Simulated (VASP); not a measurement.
# InP: structure and properties in VASP, part 3 of 5

How well does r2SCAN reproduce what experiment finds for InP? The cell is relaxed first, and properties follow on it. The start is a cell from a database of measured crystal structures.

VASP 6.6.1; r2SCAN; plane waves and PAW (In_d, P).

So far, gap on the k-mesh (eV): 1.04 in steps 2, 3 and 4. The relaxed cell has a = 5.904 Å (conventional setting).

The database entry behind the starting cell differs from later determinations by our own check (0.1 to 0.3 % short, probably kX units), so it need not match the best structure at ambient conditions.

## (5) Band structure (r2SCAN)

Levels along the symmetry lines show where the bands peak and cross; KPOINTS_OPT computes them in the converged potential.

Contents of INCAR:

```
SYSTEM = InP
PREC = Accurate
ENCUT = 400
EDIFF = 1E-06
NELM = 100
ISMEAR = 0
SIGMA = 0.05
LREAL = .FALSE.
ALGO = Normal
METAGGA = R2SCAN
LASPH = .TRUE.
NBANDS = 21
LORBIT = 11
LWAVE = .FALSE.
LCHARG = .FALSE.
KPAR = 2
```

Contents of POSCAR:

```
InP
1.0
    0.0000000000      2.9519336836      2.9519336836
    2.9519336836      0.0000000000      2.9519336836
    2.9519336836      2.9519336836      0.0000000000
In P
1 1
Direct
    0.0000000000      0.0000000000      0.0000000000
    0.2500000000      0.2500000000      0.2500000000
```

Contents of KPOINTS:

```
Automatic mesh
0
Gamma
6 6 6
0 0 0
```

Contents of KPOINTS_OPT:

```
Line mode
16
Line-mode
Reciprocal
  0.00000000   0.00000000   0.00000000 GAMMA
  0.50000000   0.00000000   0.50000000 X

  0.50000000   0.00000000   0.50000000 X
  0.50000000   0.25000000   0.75000000 W

  0.50000000   0.25000000   0.75000000 W
  0.37500000   0.37500000   0.75000000 K

  0.37500000   0.37500000   0.75000000 K
  0.00000000   0.00000000   0.00000000 GAMMA

  0.00000000   0.00000000   0.00000000 GAMMA
  0.50000000   0.50000000   0.50000000 L

  0.50000000   0.50000000   0.50000000 L
  0.62500000   0.25000000   0.62500000 U

  0.62500000   0.25000000   0.62500000 U
  0.50000000   0.25000000   0.75000000 W

  0.50000000   0.25000000   0.75000000 W
  0.50000000   0.50000000   0.50000000 L

  0.50000000   0.50000000   0.50000000 L
  0.37500000   0.37500000   0.75000000 K

  0.62500000   0.25000000   0.62500000 U
  0.50000000   0.00000000   0.50000000 X
```

Potentials, in the order of the species: In_d and P (PBE family, release 64).

On the command line:

```sh
mpirun -np 2 vasp_std
```

The log of the run:

```text
[... set-up lines as in an earlier step ...]
 entering main loop
       N       E                     dE             d eps       ncg     rms          rms(c)
DAV:   1     0.971079373598E+02    0.97108E+02   -0.67105E+03   687   0.796E+02
DAV:   2    -0.252065617350E+02   -0.12231E+03   -0.11432E+03   728   0.257E+02
DAV:   3    -0.355818048142E+02   -0.10375E+02   -0.10283E+02   819   0.706E+01
DAV:   4    -0.358792826203E+02   -0.29748E+00   -0.29723E+00   857   0.116E+01
DAV:   5    -0.358945012705E+02   -0.15219E-01   -0.15217E-01   982   0.242E+00    0.728E+00
DAV:   6    -0.322922633686E+02    0.36022E+01   -0.13733E+00   866   0.214E+01    0.382E+00
DAV:   7    -0.322766840685E+02    0.15579E-01   -0.23223E-01   782   0.295E+00    0.248E+00
DAV:   8    -0.322855833730E+02   -0.88993E-02   -0.14583E-02   874   0.858E-01    0.112E+00
DAV:   9    -0.322871768655E+02   -0.15935E-02   -0.18487E-03   753   0.273E-01    0.134E-01
DAV:  10    -0.322872078393E+02   -0.30974E-04   -0.30641E-04   919   0.148E-01    0.152E-01
DAV:  11    -0.322872450578E+02   -0.37218E-04   -0.35151E-05   802   0.458E-02    0.441E-02
DAV:  12    -0.322872379449E+02    0.71129E-05   -0.26927E-05   809   0.562E-02    0.484E-02
DAV:  13    -0.322872377402E+02    0.20472E-06   -0.19933E-06   818   0.845E-03
   1 F= -.32287238E+02 E0= -.32287238E+02  d E =-.122187E-11
 Start KPOINTS_OPT (optional k-point list driver)
k-point batch [1-16\160]
       N       E                     dE             ncg
DAV:   1     0.653956146255E+03   -0.38193E+04      713
DAV:   2    -0.130363286606E+04   -0.19576E+04      730
DAV:   3    -0.147616355230E+04   -0.17253E+03      786
DAV:   4    -0.148122742753E+04   -0.50639E+01      855
DAV:   5    -0.148146697296E+04   -0.23955E+00      941
DAV:   6    -0.148147109920E+04   -0.41262E-02      905
DAV:   7    -0.148147122101E+04   -0.12182E-03     1006
DAV:   8    -0.148147122224E+04   -0.12291E-05      759
DAV:   9    -0.148147122231E+04   -0.70016E-07      506
[...]
k-point batch [145-160\160]
       N       E                     dE             ncg
DAV:   1     0.491500102828E+03   -0.85896E+04      672
DAV:   2    -0.143574102247E+04   -0.19272E+04      701
DAV:   3    -0.159280824905E+04   -0.15707E+03      877
DAV:   4    -0.159723825484E+04   -0.44300E+01      829
DAV:   5    -0.159747046965E+04   -0.23221E+00      956
DAV:   6    -0.159747414261E+04   -0.36730E-02      864
DAV:   7    -0.159747426455E+04   -0.12194E-03     1004
DAV:   8    -0.159747426602E+04   -0.14750E-05      760
DAV:   9    -0.159747426612E+04   -0.93810E-07      516
```

The job ended after 3.8 min (2 MPI ranks of AMD EPYC 7R43, shared host; peak memory 0.26 GiB; 7.5 min of CPU time).

OUTCAR, selected parts (step 5):

```text
   k-points           NKPTS =     16   k-points in BZ     NKDIM =     16   number of bands    NBANDS=     21

   NELECT =      18.0000    total number of electrons

 E-fermi :   5.0002

 k-point     1 :       0.0000    0.0000    0.0000
  band No.  band energies     occupation
    ...
      5      -9.6750      2.00000
      6      -7.0694      2.00000
      7       4.7789      2.00000
      8       4.7790      2.00000
      9       4.7790      2.00000
     10       5.8183      0.00000
     11       9.2157      0.00000
     12       9.2157      0.00000
     13       9.2157      0.00000
     14      13.7845      0.00000
    ...

  Total        0.0123577      0.0123577      0.0123577      0.0000000      0.0000000      0.0000000
  in kB        0.3848573      0.3848573      0.3848573      0.0000000      0.0000000      0.0000000
  external PRESSURE =       0.3848573 kB  Pullay stress =       0.0000000 kB

  FREE ENERGIE OF THE ION-ELECTRON SYSTEM (eV)
  ---------------------------------------------------
  free  energy   TOTEN  =       -32.2872377402 eV

  energy  without entropy=      -32.2872377402  energy(sigma->0) =      -32.28723774

[... 9 parts as in an earlier step ...]

[... 8 further parts left out ...]
```

Spin-orbit coupling is off here; with elements this heavy it splits and shifts levels by tenths of an eV or more.

This step gave:

```yaml
bands: 21
fermi_energy: 5.000 eV
pressure: 0.03849 GPa
least_gap_on_mesh_and_path: 1.039 eV
least_direct_gap_on_mesh_and_path: 1.039 eV
```

The electronic bands at the labelled points (eV, zero at the valence-band top; v1 is the highest filled band, c1 the lowest empty one):

```
    point     v3     v2     v1    c1    c2    c3     c4
        Γ   0.00   0.00   0.00  1.04  4.44  4.44   4.44
        X  -5.78  -2.34  -2.34  2.04  2.54  9.74  10.16
        W  -5.62  -2.97  -2.91  4.57  4.71  5.98   6.58
        K  -5.63  -3.31  -1.95  2.65  4.71  7.96   7.97
        Γ   0.00   0.00   0.00  1.04  4.44  4.44   4.44
        L  -5.76  -0.98  -0.98  1.80  5.15  5.15   7.50
        U  -5.63  -3.31  -1.95  2.65  4.71  7.96   7.97
        W  -5.62  -2.97  -2.91  4.57  4.71  5.98   6.58
        L  -5.76  -0.98  -0.98  1.80  5.15  5.15   7.50
        K  -5.63  -3.31  -1.95  2.65  4.71  7.96   7.97
jump to U  -5.63  -3.31  -1.95  2.65  4.71  7.96   7.97
        X  -5.78  -2.34  -2.34  2.04  2.54  9.74  10.16
```

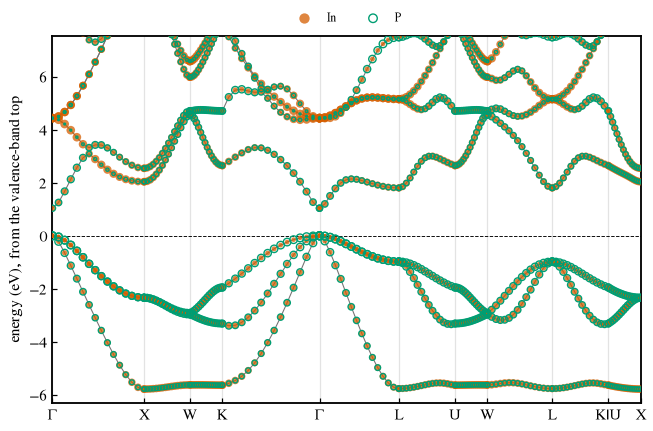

Electronic bands along the path; dots are coloured as in the legend, and their area grows with the weight.

The path finds the gap of the mesh within 0.02 eV, so the mesh comes close to both band edges.

## (6) Total and projected DOS (r2SCAN)

A density of states needs more k-points than a total energy; ISMEAR = -5 takes tetrahedra, and LORBIT projects the states on the PAW spheres. The mesh is finer than in the run before.

Changes to INCAR since step 5:

```diff
@@ -5,3 +5,3 @@
 NELM = 100
-ISMEAR = 0
+ISMEAR = -5
 SIGMA = 0.05
@@ -16 +16,2 @@
 KPAR = 2
+NEDOS = 2001
```

POSCAR is that of step 5.

Contents of KPOINTS:

```
Automatic mesh
0
Gamma
8 8 8
0 0 0
```

On the command line:

```sh
mpirun -np 2 vasp_std
```

The log of the run:

```text
[... set-up lines as in an earlier step ...]
 entering main loop
       N       E                     dE             d eps       ncg     rms          rms(c)
DAV:   1     0.922933017746E+02    0.92293E+02   -0.68075E+03  1267   0.800E+02
DAV:   2    -0.262200139069E+02   -0.11851E+03   -0.11112E+03  1320   0.245E+02
DAV:   3    -0.356158455421E+02   -0.93958E+01   -0.93148E+01  1470   0.678E+01
DAV:   4    -0.358887022939E+02   -0.27286E+00   -0.27259E+00  1515   0.113E+01
DAV:   5    -0.359018989886E+02   -0.13197E-01   -0.13195E-01  1763   0.226E+00    0.729E+00
DAV:   6    -0.323010973552E+02    0.36008E+01   -0.13706E+00  1582   0.213E+01    0.381E+00
DAV:   7    -0.322857576352E+02    0.15340E-01   -0.23202E-01  1436   0.295E+00    0.247E+00
DAV:   8    -0.322945855458E+02   -0.88279E-02   -0.14449E-02  1610   0.857E-01    0.111E+00
DAV:   9    -0.322961630375E+02   -0.15775E-02   -0.18452E-03  1345   0.273E-01    0.129E-01
DAV:  10    -0.322961931150E+02   -0.30078E-04   -0.30628E-04  1693   0.148E-01    0.149E-01
DAV:  11    -0.322962281970E+02   -0.35082E-04   -0.31785E-05  1516   0.423E-02    0.551E-02
DAV:  12    -0.322962233058E+02    0.48912E-05   -0.27966E-05  1445   0.585E-02    0.482E-02
DAV:  13    -0.322962231581E+02    0.14772E-06   -0.17924E-06  1461   0.829E-03
   1 F= -.32296223E+02 E0= -.32296223E+02  d E =0.000000E+00
```

Elapsed: 70 s, on 2 MPI ranks; peak memory 0.26 GiB; 2.3 min of CPU time.

Parts of OUTCAR (step 6):

```text
   k-points           NKPTS =     29   k-points in BZ     NKDIM =     29   number of bands    NBANDS=     21

   NELECT =      18.0000    total number of electrons

 E-fermi :   4.7879

 k-point     1 :       0.0000    0.0000    0.0000
  band No.  band energies     occupation
    ...
      5      -9.6737      2.00000
      6      -7.0742      2.00000
      7       4.7741      2.00000
      8       4.7741      2.00000
      9       4.7741      2.00000
     10       5.8148      0.00000
     11       9.2139      0.00000
     12       9.2139      0.00000
     13       9.2139      0.00000
     14      13.7846      0.00000
    ...

  Total        0.0119026      0.0119026      0.0119026     -0.0000000      0.0000000      0.0000000
  in kB        0.3706819      0.3706819      0.3706819     -0.0000000      0.0000000      0.0000000
  external PRESSURE =       0.3706819 kB  Pullay stress =       0.0000000 kB

  FREE ENERGIE OF THE ION-ELECTRON SYSTEM (eV)
  ---------------------------------------------------
  free  energy   TOTEN  =       -32.2962231581 eV

  energy  without entropy=      -32.2962231581  energy(sigma->0) =      -32.29622316

[... 7 parts as in an earlier step ...]

[... 10 further parts left out ...]
```

Numbers from this step:

```yaml
irreducible_k_points: 29
free_energy_toten: -32.30 eV
fermi_energy: 4.788 eV
pressure: 0.03707 GPa
gap_on_the_k_mesh: 1.041 eV
least_direct_gap_on_the_k_mesh: 1.041 eV
```

The density of states has structure finer than the step of the table below, so its rows give means over 1 eV, whole bins alone (the curve runs from -12.0 to 8.97 eV). Peaks (eV: height): total -5.5: 3.79, -2.2: 2.01, 2.9: 2.09, 4.7: 2.54; P p -5.5: 0.557, -3.1: 0.388, -2.2: 0.550, 4.7: 0.329; In p -3.1: 0.257, -2.2: 0.330, 4.8: 0.336, 5.7: 0.395; In s -5.5: 1.35, 2.9: 0.336; P s -9.6: 0.939, 2.9: 0.134.

States under -12.0 eV and over 9.0 eV are left out. Table of density of states by energy, zero at the valence-band top; means over each step; values in states/eV/cell:

```
energy (eV)    total      P p     In p     In s      P s     In d
        -11    0.466  0.00227  0.00953   0.0634    0.178   0.0181
        -10     1.39  0.00454   0.0613   0.0869    0.606   0.0935
         -9   0.0995   1.0e-4  0.00583  0.00160   0.0471  0.00768
         -8        0        0        0        0        0        0
         -7        0        0        0        0        0        0
         -6    0.454   0.0665   0.0116    0.169  0.00896  0.00274
         -5     1.02    0.154   0.0418    0.325   0.0454   0.0123
         -4    0.295   0.0486   0.0168   0.0701   0.0254  0.00778
         -3     1.08    0.256    0.163   0.0435   0.0184   0.0198
         -2     1.76    0.494    0.279   0.0311   0.0134   0.0393
         -1     1.26    0.418    0.177  0.00881  0.00397   0.0456
          0    0.121   0.0455   0.0123   4.0e-4   2.1e-4  0.00666
          1  0.00135   1.3e-4   3.2e-5   3.4e-4   3.1e-4        0
          2    0.235   0.0199   0.0187   0.0418   0.0265  0.00542
          3     1.68    0.186    0.133    0.263    0.103   0.0546
          4    0.912    0.108    0.109   0.0835   0.0290   0.0309
          5     1.56    0.172    0.264   0.0615   0.0174   0.0538
          6     1.61    0.157    0.318   0.0206   0.0249   0.0600
          7     1.09    0.152    0.172   0.0127   0.0172   0.0497
          8     1.03    0.110    0.125   0.0124   0.0110   0.0642
```

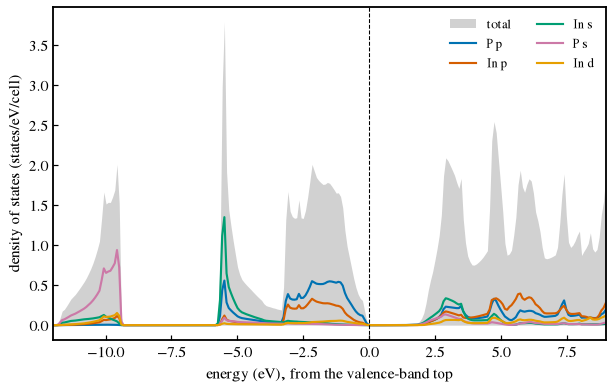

Density of states against energy.

The gap on this mesh is 1.04 eV. In the top eV of the valence band the largest shares in the PAW spheres are P p 36 % and In p 12 %; in the lowest eV of the conduction band, In s 24 %, P s 19 % and P p 10 %. The rest lies in smaller channels or between the spheres.

(Part 3 of 5 ends here.)

[Lines on the potential files, build, host, timing and source positions are cut from VASP's logs without a mark.]

[Logs are printed without paths, hosts, clocks, repeated set-up lines and the standing remarks that a program may print on its own settings, such as how far it seeks lower states.]

[Hosts, paths, dates, database ids (printed as entryN), source tags and the programs' standing remarks are cut or masked in the printed files.]

[A measured line is paired with the nearest computed mode of its activity, which favours agreement.]

[In band tables of VASP the shares of atoms and orbitals are scaled to a sum of 1 inside the atoms' spheres.]
